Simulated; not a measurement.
**Be4C: a trial structure relaxed**

The task: take a trial cell of Be4C to zero force and stress.

Program: an electronic-structure code. Level of theory: DFT PBE, scalar-relativistic, plane waves, PAW. These are calculated values, not measurements.

1 further run of the same task is left out (it didn't finish).

### 1 Starting point

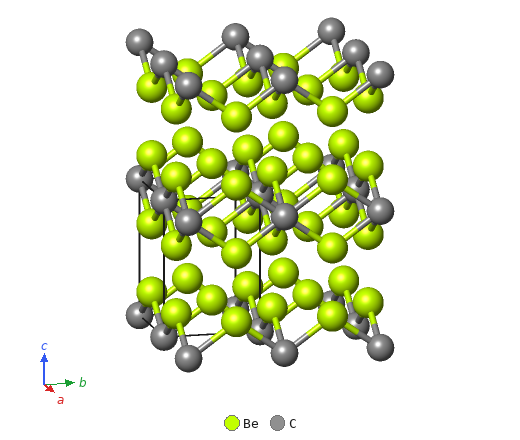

Start, viewed slightly off an axis; beryllium green, carbon grey. 2×2×2 cells are drawn. Atoms on the faces are drawn again on the opposite ones.

As a file:

```
CELL_PARAMETERS angstrom
2.99818 0.00000 0.00000
0.00000 2.99818 0.00000
0.00000 0.00000 4.24006
ATOMIC_POSITIONS crystal
Be 0.50000 0.00000 0.25000
Be 0.00000 0.50000 0.75000
Be 0.50000 0.00000 0.75000
Be 0.00000 0.50000 0.25000
C 0.00000 0.00000 0.00000
```

The cell is invented: ordered vacancies on the anion sites of antifluorite (P4/mmm, No. 123). Lengths come from tabulated atomic sizes and are only a guess.

### 2 Probe: one point on a coarse mesh

File input.yaml:

```yaml
crystal:
  lattice:
    - [2.99817545, 0.0, 0.0]
    - [0.0, 2.99817545, 0.0]
    - [0.0, 0.0, 4.24006038]
  atoms:
    - { symbol: Be, position: [0.5, 0.0, 0.25] }
    - { symbol: Be, position: [0.0, 0.5, 0.75] }
    - { symbol: Be, position: [0.5, 0.0, 0.75] }
    - { symbol: Be, position: [0.0, 0.5, 0.25] }
    - { symbol: C, position: [0.0, 0.0, 0.0] }
basis:
  ecutwfc: 420
kpoints:
  mp_grid: { grid: [6, 6, 4] }
hamiltonian:
  xc: pbe
scf:
  occupations: { method: gaussian, width: 0.1 }
  lower_state_search: "off"
output:
  forces: true
  stress: true
  eigenvalues: true
```

The run is started by

```console
dft run input.yaml --threads 1 --pin off --max-ram 2048MiB --backend cpu --events-out ev --progress --plain --runs-dir out
```

What it wrote (excerpt; [...] marks lines left out):

```text
Warning: RAYON_NUM_THREADS=1 ignored (pool sized by the plan → 1); use --threads N
[...]
Pseudopotentials: kind: paw
Pseudopotential: Be, paw, valence charge 2, recommended cutoff 420 eV (normal), Be.paw
Pseudopotential: C, paw, valence charge 4, recommended cutoff 420 eV (normal), C.paw
Functional definition: PBE
[...]
Crystal: 5 atoms, lattice volume = 38.114 Å³
Basis set: ecut = 420 eV, 727 PW (Γ), exchange–correlation on 48×48×60 points (8 copies of the dense FFT grid, shifted against one another)
Bands: 11, of which v1, the nominal top of the filled ones, is band 6 counted from 1 (5 counted from 0)
Symmetry: 16 space group operations
Space group: P4/mmm (ITA 123), of the structure as read, at distance tolerance 3.4e-5 Å
k-points: 30 of 144
[...]
SCF iter   1: F=—  HF=-619.870584 eV  |F-HF|=—  |Δ(HF+E_count)|=         —  Δρ=1.16e-2  dr2=1.17e-1  ethr=1.77e-3  ⟨swp⟩=5.0  Hψ=2216  notcnv=0
[...]
SCF iter   6: F=-619.838000 eV  HF=-619.838000 eV  |F-HF|=1.19e-8  |Δ(HF+E_count)|=   4.18e-8  Δρ=5.13e-6  dr2=1.96e-8  ethr=8.33e-10  ⟨swp⟩=6.4  Hψ=1734  notcnv=0
[...]
SCF converged after 6 iterations
Free energy (F): -619.838000 eV
[...]
E sigma→0 (E₀):  -619.833566 eV
Entropy (-TS):   -0.008868 eV (-1.774 meV/atom)
Fermi energy:    8.841552 eV
[...]
--- Forces (eV/Å), atoms counted from 1 ---
  atom   1  Be     0.00000000     0.00000000     0.16423702
  atom   2  Be     0.00000000     0.00000000    -0.16423702
  atom   3  Be     0.00000000     0.00000000    -0.16423702
  atom   4  Be     0.00000000     0.00000000     0.16423702
  atom   5  C     -0.00000000    -0.00000000     0.00000000
[...]
--- Stress (GPa, compression-positive) ---
       11.632447       0.000000       0.000000
        0.000000      11.632447       0.000000
        0.000000       0.000000       8.916796
  P = ⅓ Tr σ = 10.7272 GPa (107.272 kbar)
--- Band table (eV; the first three rows and the last of 30) ---
  k-point 0: bands = ["-6.4827", "1.7361", "2.5128", "4.2215", "4.2215", "10.6368", "12.6962", "13.1422", "13.1422", "14.3431", "14.6544"]
[...]
```

Run time: 1.5 s. Hardware: 1 thread of Arm Neoverse V2, shared host; peak memory 0.27 GiB.

Read-out: pressure 10.7 GPa, largest force 0.16 eV/Å, gap on this mesh none (metal). A cheap, loose relaxation comes first.

### 3 Spin check on a coarse mesh

input.yaml: that of step 2 with these lines changed.

```diff
@@ -10,3 +10,3 @@
     - { symbol: Be, position: [0.0, 0.5, 0.25] }
-    - { symbol: C, position: [0.0, 0.0, 0.0] }
+    - { symbol: C, position: [0.0, 0.0, 0.0], spin: 1.0 }
 basis:
@@ -24 +24,4 @@
   eigenvalues: true
+  populations: true
+magnetization:
+  spin_polarized: true
```

The run is started by

```console
dft run input.yaml --threads 1 --pin off --max-ram 2048MiB --backend cpu --events-out ev --progress --plain --runs-dir out
```

What it wrote (excerpt; [...] marks lines left out):

```text
[...]
SCF converged after 16 iterations
Magnetization: -0.0000 μB (6.0000 up, 6.0000 down)
Absolute magnetization: 0.0000 μB (∫|ρ↑−ρ↓|, with the PAW one-centre terms)
Spin contamination: 0.0000 ħ² per cell (⟨S²⟩ above its minimum at these occupations)
Per-site moments (μB) at R_I (Å): [(-1.655048988691616e-7, 0.7573500009968227), (-1.6550489883223218e-7, 0.7573500009968227), (-1.6550489886863665e-7, 0.7573500009968227), (-1.6550489883396797e-7, 0.7573500009968227), (-2.3251198332622805e-7, 0.7573500009968227)]
Free energy (F): -619.838000 eV
[...]
E sigma→0 (E₀):  -619.833566 eV
Entropy (-TS):   -0.008869 eV (-1.774 meV/atom)
Fermi energy:    8.841540 eV
[...]
--- Forces (eV/Å), atoms counted from 1 ---
  atom   1  Be     0.00000000     0.00000000     0.16411689
  atom   2  Be     0.00000000     0.00000000    -0.16411689
  atom   3  Be     0.00000000     0.00000000    -0.16411689
  atom   4  Be     0.00000000     0.00000000     0.16411689
  atom   5  C     -0.00000000     0.00000000     0.00000000
[...]
--- Stress (GPa, compression-positive) ---
       11.631721       0.000000       0.000000
        0.000000      11.631721       0.000000
        0.000000       0.000000       8.917272
  P = ⅓ Tr σ = 10.7269 GPa (107.269 kbar)
--- Band table (eV; the first three rows and the last of 60) ---
  k-point 0 ↑: bands = ["-6.4828", "1.7362", "2.5128", "4.2215", "4.2215", "10.6367", "12.6961", "13.1422", "13.1422", "14.3431", "14.6544", "14.6544"]
[...]
--- Löwdin populations: 5 sites ---
  site symbol       q [e]    m [muB]
     0     Be      0.9323    -0.0000
     1     Be      0.9323    -0.0000
     2     Be      0.9323    -0.0000
     3     Be      0.9323    -0.0000
     4      C      6.3345    -0.0000
  spilling = 0.161353 (of n_electrons = 12.000000)
```

Run time: 4.1 s. Hardware: 1 thread of Arm Neoverse V2, shared host; peak memory 0.28 GiB.

Per atom:

```csv
atom,Löwdin electrons
Be1,0.93
Be2,0.93
Be3,0.93
Be4,0.93
C5,6.33
```

The Löwdin counts miss 1.94 of the 12 electrons, which the atomic orbitals do not span, so they are no charges.

The same cell is solved with trial moments on C. The largest site moment that stays is 0.00 μB and the cell's total 0.00 μB. The workflow keeps spin only above 0.25 μB on a site, so the next run goes without spin.

### 4 A loose first relaxation

input.yaml: that of step 3 with these lines changed.

```diff
@@ -10,3 +10,3 @@
     - { symbol: Be, position: [0.0, 0.5, 0.25] }
-    - { symbol: C, position: [0.0, 0.0, 0.0], spin: 1.0 }
+    - { symbol: C, position: [0.0, 0.0, 0.0] }
 basis:
@@ -24,4 +24,6 @@
   eigenvalues: true
-  populations: true
-magnetization:
-  spin_polarized: true
+relax:
+  adjacent_minimum: "off"
+  f_tol: 0.04
+  max_steps: 70
+  cell: { stress_tol: 0.4 }
```

The run is started by

```console
dft run input.yaml --threads 1 --pin off --max-ram 2048MiB --backend cpu --events-out ev --progress --plain --runs-dir out
```

What it wrote:

```text
Warning: RAYON_NUM_THREADS=1 ignored (pool sized by the plan → 1); use --threads N
Engine: dft, aarch64-unknown-linux-gnu
Pseudopotentials: kind: paw
Pseudopotential: Be, paw, valence charge 2, recommended cutoff 420 eV (normal), Be.paw
Pseudopotential: C, paw, valence charge 4, recommended cutoff 420 eV (normal), C.paw
Functional definition: PBE
  parameter kappa = 0.804
  parameter beta = 0.06672455060314922
  exchange = pbe_x(kappa = kappa, mu = beta*pi^2/3)
  correlation = pbe_c(beta = beta)
Crystal: 5 atoms, lattice volume = 38.114 Å³
Basis set: ecut = 420 eV, 727 PW (Γ), exchange–correlation on 48×48×60 points (8 copies of the dense FFT grid, shifted against one another)
Bands: 11, of which v1, the nominal top of the filled ones, is band 6 counted from 1 (5 counted from 0)
Symmetry: 16 space group operations
Space group: P4/mmm (ITA 123), of the structure as read, at distance tolerance 3.4e-5 Å
k-points: 30 of 144
Non-local potential: Be, projectors of the file, l = 0: 2, l = 1: 2, l = 2: 1
Non-local potential: C, projectors of the file, l = 0: 2, l = 1: 2, l = 2: 1
PAW form: soft (Blöchl's): semilocal exchange-correlation on the pseudo side does not see the compensation charge
PAW one-centre angular grid: Be, 110 points (default); XC on 64 Gauss nodes
PAW one-centre angular grid: C, 110 points (default); XC on 64 Gauss nodes
Initial density: superposition of atomic densities (neutral atoms: chi_scale 0, normalization atom), corrected by the library's trained network
Initial wavefunctions: pseudopotential atomic-orbital guess
Functional: x = pbe(κ = 0.804, μ = 0.2195149727645171), c = pbe(β = 0.06672455060314922)
SCF iter   1: F=—  HF=-619.870584 eV  |F-HF|=—  |Δ(HF+E_count)|=         —  Δρ=1.16e-2  dr2=1.17e-1  ethr=1.77e-3  ⟨swp⟩=5.0  Hψ=2214  notcnv=0
preconditioner: auto → none  [insulator: Δε(μ)=0.112 eV  Ē_g=10.871 eV  σ=0.100 eV  W_gap=0.57  n_scr=6 (ndim 8)  ℏωp=20.8 eV  f_vac=0.000  D(μ)=1.56/eV (n_scr^D=14)  ε∞_Penn≈4.7]
SCF iter   2: F=—  HF=-619.846166 eV  |F-HF|=—  |Δ(HF+E_count)|=   2.44e-2  Δρ=6.91e-3  dr2=2.95e-2  ethr=9.74e-4  ⟨swp⟩=2.5  Hψ=755  notcnv=0  defer=18
SCF iter   3: F=—  HF=-619.838219 eV  |F-HF|=—  |Δ(HF+E_count)|=   7.95e-3  Δρ=1.69e-3  dr2=9.07e-4  ethr=2.46e-4  ⟨swp⟩=2.2  Hψ=487  notcnv=0  defer=18
SCF iter   4: F=—  HF=-619.837996 eV  |F-HF|=—  |Δ(HF+E_count)|=   2.23e-4  Δρ=3.45e-4  dr2=3.08e-5  ethr=7.56e-6  ⟨swp⟩=1.7  Hψ=403  notcnv=0  defer=18
SCF iter   5: F=—  HF=-619.838000 eV  |F-HF|=—  |Δ(HF+E_count)|=   4.37e-6  Δρ=6.22e-5  dr2=8.94e-7  ethr=2.56e-7  ⟨swp⟩=2.0  Hψ=491  notcnv=0  defer=17
SCF iter   6: F=-619.838000 eV  HF=-619.838000 eV  |F-HF|=1.17e-8  |Δ(HF+E_count)|=   4.23e-8  Δρ=5.10e-6  dr2=1.93e-8  ethr=8.33e-10  ⟨swp⟩=6.4  Hψ=1732  notcnv=0
SCF 1 converged in 6 iterations: F = -619.838000 eV  dr2 = 1.93e-8
relax step   1: F+E_penalty+E_count = -619.83800043 eV  Δ(F+E_penalty+E_count) = +0.000e0 eV  max|allowed force component| = 1.642e-1 eV/Å  Δτ_max = 0.0000 Å  P = +10.727 GPa  Ω = 38.114 Å³  (6 SCF iters, dr2 threshold 1.00e-7 eV, accepted)
Crystal: 5 atoms, lattice volume = 39.475 Å³
Basis set: ecut = 420 eV, 775 PW (Γ), exchange–correlation on 48×48×60 points (8 copies of the dense FFT grid, shifted against one another)
Initial density: handed on by an earlier stage of this run
Initial wavefunctions: those handed on with the density
iter 1 solved again at ethr=6.53e-5 eV; its pass at ethr=3.10e-3 eV (dr2=7.84e-3 eV) is discarded
SCF iter   1: F=—  HF=-619.902867 eV  |F-HF|=—  |Δ(HF+E_count)|=         —  Δρ=3.73e-3  dr2=7.81e-3  ethr=6.53e-5  ⟨swp⟩=1.0  Hψ=2297  notcnv=0
preconditioner: auto → none  [metal: Δε(μ)=0.041 eV  Ē_g=10.691 eV  σ=0.100 eV  W_gap=0.22  n_scr=6 (ndim 8)  ℏωp=20.5 eV  f_vac=0.000  D(μ)=1.69/eV (n_scr^D=14)]
SCF iter   2: F=—  HF=-619.900968 eV  |F-HF|=—  |Δ(HF+E_count)|=   1.90e-3  Δρ=1.73e-3  dr2=1.57e-3  ethr=6.51e-5  ⟨swp⟩=2.2  Hψ=488  notcnv=0
SCF iter   3: F=—  HF=-619.900541 eV  |F-HF|=—  |Δ(HF+E_count)|=   4.28e-4  Δρ=5.03e-4  dr2=8.88e-5  ethr=1.31e-5  ⟨swp⟩=2.1  Hψ=465  notcnv=0
SCF iter   4: F=—  HF=-619.900462 eV  |F-HF|=—  |Δ(HF+E_count)|=   7.90e-5  Δρ=1.44e-4  dr2=7.11e-6  ethr=7.40e-7  ⟨swp⟩=1.9  Hψ=446  notcnv=0
SCF iter   5: F=-619.900460 eV  HF=-619.900460 eV  |F-HF|=1.99e-8  |Δ(HF+E_count)|=   1.97e-6  Δρ=1.67e-5  dr2=4.66e-8  ethr=4.17e-9  ⟨swp⟩=2.9  Hψ=1221  notcnv=0
SCF 2 converged in 5 iterations: F = -619.900460 eV  dr2 = 4.66e-8
relax step   2: F+E_penalty+E_count = -619.90045979 eV  Δ(F+E_penalty+E_count) = -6.246e-2 eV  max|allowed force component| = 1.878e-1 eV/Å  Δτ_max = 0.0060 Å  P = +5.133 GPa  Ω = 39.475 Å³  energy of the carried Pulay correction = -1.338e-3 eV  (5 SCF iters, dr2 threshold 5.00e-7 eV, accepted)
Crystal: 5 atoms, lattice volume = 40.670 Å³
Basis set: ecut = 420 eV, 799 PW (Γ), exchange–correlation on 48×48×60 points (8 copies of the dense FFT grid, shifted against one another)
iter 1 solved again at ethr=1.14e-4 eV; its pass at ethr=3.10e-3 eV (dr2=1.36e-2 eV) is discarded
SCF iter   1: F=—  HF=-619.926373 eV  |F-HF|=—  |Δ(HF+E_count)|=         —  Δρ=4.17e-3  dr2=1.37e-2  ethr=1.14e-4  ⟨swp⟩=1.0  Hψ=2331  notcnv=0
preconditioner: auto → none  [metal: Δε(μ)=0.093 eV  Ē_g=10.444 eV  σ=0.100 eV  W_gap=0.41  n_scr=6 (ndim 8)  ℏωp=20.2 eV  f_vac=0.000  D(μ)=2.03/eV (n_scr^D=20)]
SCF iter   2: F=—  HF=-619.923744 eV  |F-HF|=—  |Δ(HF+E_count)|=   2.63e-3  Δρ=2.50e-3  dr2=4.21e-3  ethr=1.14e-4  ⟨swp⟩=2.1  Hψ=547  notcnv=0
SCF iter   3: F=—  HF=-619.922581 eV  |F-HF|=—  |Δ(HF+E_count)|=   1.16e-3  Δρ=5.05e-4  dr2=8.75e-5  ethr=3.51e-5  ⟨swp⟩=2.3  Hψ=475  notcnv=0
SCF iter   4: F=—  HF=-619.922450 eV  |F-HF|=—  |Δ(HF+E_count)|=   1.31e-4  Δρ=6.18e-5  dr2=3.36e-6  ethr=7.29e-7  ⟨swp⟩=2.1  Hψ=510  notcnv=0
SCF iter   5: F=-619.922449 eV  HF=-619.922449 eV  |F-HF|=7.59e-8  |Δ(HF+E_count)|=   9.20e-7  Δρ=1.92e-5  dr2=1.62e-7  ethr=4.17e-9  ⟨swp⟩=5.1  Hψ=1586  notcnv=0
SCF 3 converged in 5 iterations: F = -619.922449 eV  dr2 = 1.62e-7
relax step   3: F+E_penalty+E_count = -619.92244881 eV  Δ(F+E_penalty+E_count) = -2.199e-2 eV  max|allowed force component| = 4.227e-2 eV/Å  Δτ_max = 0.0052 Å  P = +0.503 GPa  Ω = 40.670 Å³  energy of the carried Pulay correction = -2.476e-3 eV  (5 SCF iters, dr2 threshold 5.00e-7 eV, accepted)
Crystal: 5 atoms, lattice volume = 40.794 Å³
iter 1 solved again at ethr=2.87e-6 eV; its pass at ethr=3.10e-3 eV (dr2=3.44e-4 eV) is discarded
SCF iter   1: F=—  HF=-619.922944 eV  |F-HF|=—  |Δ(HF+E_count)|=         —  Δρ=6.00e-4  dr2=3.49e-4  ethr=2.87e-6  ⟨swp⟩=1.0  Hψ=2116  notcnv=0
preconditioner: auto → none  [metal: Δε(μ)=0.104 eV  Ē_g=10.441 eV  σ=0.100 eV  W_gap=0.45  n_scr=6 (ndim 8)  ℏωp=20.1 eV  f_vac=0.000  D(μ)=2.01/eV (n_scr^D=20)]
SCF iter   2: F=—  HF=-619.922766 eV  |F-HF|=—  |Δ(HF+E_count)|=   1.78e-4  Δρ=3.80e-4  dr2=1.04e-4  ethr=2.87e-6  ⟨swp⟩=2.1  Hψ=494  notcnv=0
SCF iter   3: F=—  HF=-619.922737 eV  |F-HF|=—  |Δ(HF+E_count)|=   2.86e-5  Δρ=6.03e-5  dr2=1.13e-6  ethr=8.67e-7  ⟨swp⟩=2.3  Hψ=472  notcnv=0
SCF iter   4: F=-619.922737 eV  HF=-619.922737 eV  |F-HF|=3.81e-8  |Δ(HF+E_count)|=   2.97e-7  Δρ=1.62e-5  dr2=8.74e-8  ethr=4.17e-9  ⟨swp⟩=5.1  Hψ=1568  notcnv=0
SCF 4 converged in 4 iterations: F = -619.922737 eV  dr2 = 8.74e-8
relax step   4: F+E_penalty+E_count = -619.92273660 eV  Δ(F+E_penalty+E_count) = -2.878e-4 eV  max|allowed force component| = 6.522e-3 eV/Å  Δτ_max = 0.0019 Å  P = +0.022 GPa  Ω = 40.794 Å³  energy of the carried Pulay correction = -2.591e-3 eV  (4 SCF iters, dr2 threshold 5.00e-7 eV, accepted)
Initial wavefunctions: pseudopotential atomic-orbital guess (no wavefunctions were taken with the density)
iter 1 solved again at ethr=8.48e-8 eV; its pass at ethr=3.10e-3 eV (dr2=1.02e-5 eV) is discarded
SCF iter   1: F=—  HF=-619.926531 eV  |F-HF|=—  |Δ(HF+E_count)|=         —  Δρ=2.51e-4  dr2=4.85e-6  ethr=8.48e-8  ⟨swp⟩=3.1  Hψ=3008  notcnv=0
preconditioner: auto → none  [metal: Δε(μ)=0.108 eV  Ē_g=10.445 eV  σ=0.100 eV  W_gap=0.47  n_scr=6 (ndim 8)  ℏωp=20.1 eV  f_vac=0.000  D(μ)=1.99/eV (n_scr^D=20)]
SCF iter   2: F=—  HF=-619.926428 eV  |F-HF|=—  |Δ(HF+E_count)|=   1.02e-4  Δρ=1.22e-4  dr2=1.23e-6  ethr=4.04e-8  ⟨swp⟩=2.1  Hψ=467  notcnv=0
SCF iter   3: F=—  HF=-619.926431 eV  |F-HF|=—  |Δ(HF+E_count)|=   3.02e-6  Δρ=5.96e-5  dr2=3.01e-7  ethr=1.02e-8  ⟨swp⟩=2.3  Hψ=475  notcnv=0
SCF iter   4: F=—  HF=-619.926432 eV  |F-HF|=—  |Δ(HF+E_count)|=   5.59e-7  Δρ=6.64e-6  dr2=1.54e-8  ethr=2.51e-9  ⟨swp⟩=2.0  Hψ=489  notcnv=0
SCF iter   5: F=-619.926432 eV  HF=-619.926432 eV  |F-HF|=6.02e-10  |Δ(HF+E_count)|=   1.85e-9  Δρ=2.28e-6  dr2=5.85e-10  ethr=2.67e-11  ⟨swp⟩=4.0  Hψ=990  notcnv=0
SCF 5 converged in 5 iterations: F = -619.926432 eV  dr2 = 5.85e-10
relax step   5: F+E_penalty+E_count = -619.92643169 eV  Δ(F+E_penalty+E_count) = -3.695e-3 eV  max|allowed force component| = 5.847e-3 eV/Å  Δτ_max = 0.0000 Å  P = +0.139 GPa  Ω = 40.794 Å³  stress off target by 1.65e-1 GPa  SCF on the basis re-selected at this cell (its energy is not comparable with the rows above)  (5 SCF iters)
basis re-selected at this cell: Δ(F+E_penalty+E_count) = -3.695e-3 eV, ΔP = +0.117 GPa vs the last step (what re-selecting the basis moved, of the pressure what is left beyond the Pulay correction that the steps carried, after the strain that the cell walked since its last selection, with what the two solves' SCF thresholds leave and, on support functions, any second-order correction that the steps lacked; it is no measure of the basis error at this ecutwfc). This SCF's stress stands 1.65e-1 GPa from its target on what of the cell is left free (relax.cell.stress_tol is 4.00e-1 GPa) and its largest allowed force component is 5.85e-3 eV/Å (relax.f_tol is 4.00e-2 eV/Å): within both
SCF converged after 5 iterations
Free energy (F): -619.926432 eV
Harris-Foulkes:  -619.926432 eV  (|F-HF|=6.02e-10)
Internal energy: -619.916477 eV  (E = F + TS)
E sigma→0 (E₀):  -619.921455 eV
Entropy (-TS):   -0.009954 eV (-1.991 meV/atom)
Fermi energy:    8.188205 eV
--- Per-component energies (eV) ---
  E_band       = 21.983981
  E_kinetic    = 170.861243
  E_local      = -135.838356  (includes V_loc(G=0)·N_el)
  E_nonlocal   = 45.516393
  E_hartree    = 47.617721
  E_xc         = -126.237241
  E_vxc        = -141.643060  (∫ρ·V_xc dr)
  E_paw        = -337.365231  (= ΣΔE_a)
  E_vpaw       = -12.147670  (= ΣTr[D̂ρ^β])
  E_aug_tail   = 0.000005  (compensation charges beyond the density's cutoff)
  E_ewald      = -284.471011
  E_smearing   = -0.009954  (= −TS)
  E_closure    = -0.000000  (closes the sum)
  Σ components = -619.926432   (vs F -619.926432, Δ=0.00e0)
--- Forces (eV/Å), atoms counted from 1 ---
  atom   1  Be     0.00000000     0.00000000     0.00584742
  atom   2  Be     0.00000000     0.00000000    -0.00584742
  atom   3  Be     0.00000000     0.00000000    -0.00584742
  atom   4  Be     0.00000000     0.00000000     0.00584742
  atom   5  C      0.00000000     0.00000000     0.00000000
  max |Σ_I F_I| component: 8.33e-17 eV/Å
--- Stress (GPa, compression-positive) ---
        0.125289       0.000000       0.000000
        0.000000       0.125289       0.000000
        0.000000       0.000000       0.165094
  P = ⅓ Tr σ = 0.1386 GPa (1.386 kbar)
--- Band table (eV; the first three rows and the last of 30) ---
  k-point 0: bands = ["-6.7048", "1.3823", "2.0720", "3.7097", "3.7097", "9.7063", "11.7284", "12.3064", "12.3064", "13.3849", "13.6511"]
  k-point 1: bands = ["-6.5910", "-0.4035", "3.8696", "3.8696", "4.5586", "9.8305", "10.6002", "10.6002", "11.8414", "12.6309", "14.4234"]
  k-point 2: bands = ["-6.4643", "-1.2120", "4.0514", "4.0514", "6.5228", "9.4920", "9.6751", "9.6751", "11.9677", "12.3469", "14.2687"]
  k-point 29: bands = ["-4.0487", "1.2043", "1.2043", "1.3046", "4.2994", "4.9186", "7.0457", "7.0457", "13.7321", "15.8406", "17.5030"]
--- Relaxed structure (4 steps of the walk, 4 accepted, 1 SCFs on fresh bases) ---
  F+E_penalty+E_count = -619.92643169 eV   max|allowed force component| = 5.847e-3 eV/Å   (the final SCF, on the basis selected at the relaxed cell)
  cell:  # Å, volume = 40.7935 Å³
    - [3.0747646541244236, 3.2171409734820224e-34, 0.0]
    - [3.2171409734820224e-34, 3.0747646541244236, 0.0]
    - [0.0, 0.0, 4.314865363962933]
  atoms:
    - { symbol: Be, position: [0.5000000000000001, 4.1402581508975426e-37, 0.25026381233522593] }
    - { symbol: Be, position: [-9.535139983885215e-36, 0.5000000000000001, 0.7497361876647742] }
    - { symbol: Be, position: [0.5000000000000001, 4.1402581508975426e-37, 0.7497361876647742] }
    - { symbol: Be, position: [-9.535139983885215e-36, 0.5000000000000001, 0.25026381233522593] }
    - { symbol: C, position: [3.814055993554085e-35, -1.6561032603590107e-36, 1.0228176726912597e-20] }
```

Run time: 4.7 s. Hardware: 1 thread of Arm Neoverse V2, shared host; peak memory 0.29 GiB.

The steps of the relaxation:

| step | E - E(step 1) (eV/cell) | largest force component (eV/Å) | pressure (GPa) | volume (Å³) |
| --- | --- | --- | --- | --- |
| 1 | 0.0000 | 0.1642 | 10.73 | 38.11 |
| 2 | -0.0625 | 0.1878 | 5.13 | 39.47 |
| 3 | -0.0844 | 0.0423 | 0.50 | 40.67 |
| 4 | -0.0847 | 0.0065 | 0.02 | 40.79 |
| 5 | -0.0884 | 0.0058 | 0.14 | 40.79 |

Step 1 is the start. Step 5 repeats the geometry before it on a plane-wave basis chosen anew for that cell, so its energy need not be comparable with the rows above.

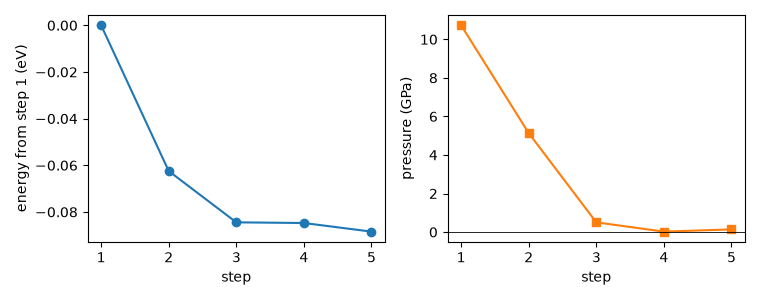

Energy and pressure along the relaxation.

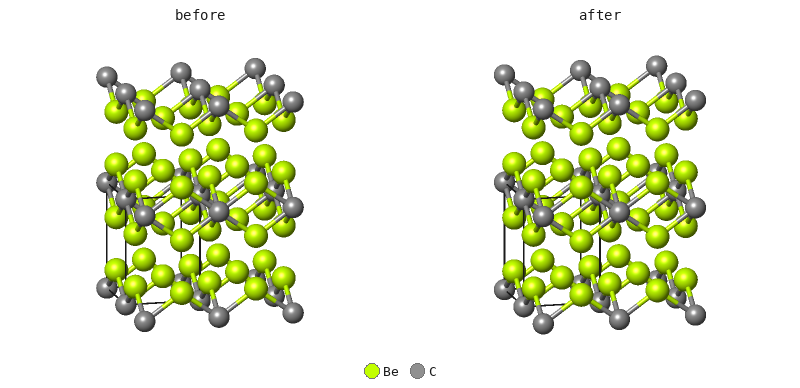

The structure before (left) and after (right) the relaxation, drawn at the same scale. The change is too small to see at this scale.

|  | before | after | change |
| --- | --- | --- | --- |
| a (Å) | 2.998 | 3.075 | +2.6 % |
| b (Å) | 2.998 | 3.075 | +2.6 % |
| c (Å) | 4.240 | 4.315 | +1.8 % |
| volume (Å³/atom) | 7.62 | 8.16 | +7.0 % |
| shortest distance (Å) | 1.836 | 1.879 | +2.3 % |
| space group (0.01 Å) | P4/mmm | P4/mmm | same |

The run keeps the 16 symmetry operations of the start, so it could not have lowered the symmetry.

[end of part 1 of 2]
